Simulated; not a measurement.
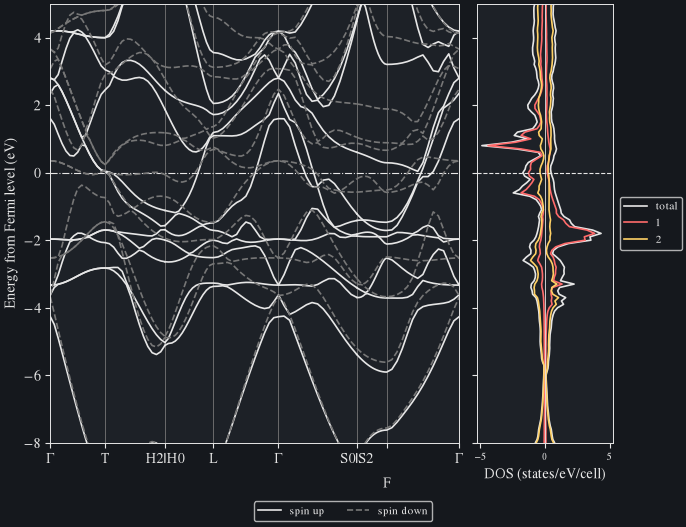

Band structure and density of states. Energies are counted from the Fermi level. The partial curves are projected on Löwdin-orthogonalised atomic shells. Spin-down states are drawn negative.

Calculation on MnGe$_{2}$, space group R-3m (No. 166), 3 atoms in the cell.

Level of theory: DFT PBE, scalar-relativistic, plane waves, PAW, spin-polarised, 12×12×12 k mesh, 420 eV cutoff.

The numbered curves are projections. Which is which? The candidates: Ge, Mn.

1 is Mn; 2 is Ge.

Is there a gap at the Fermi level?

A metal: 2 spin-up and 2 spin-down bands cross the Fermi level along this path.

The structure is an invented one, so it need not be a known or stable phase.

Cost: the run behind this (3 atoms in its input, 2 SCF iterations) needed 61 s of wall time on one thread of Intel Xeon Platinum 8488C (Sapphire Rapids), with a peak memory of 0.71 GiB. The host was shared, and the program was a development build.
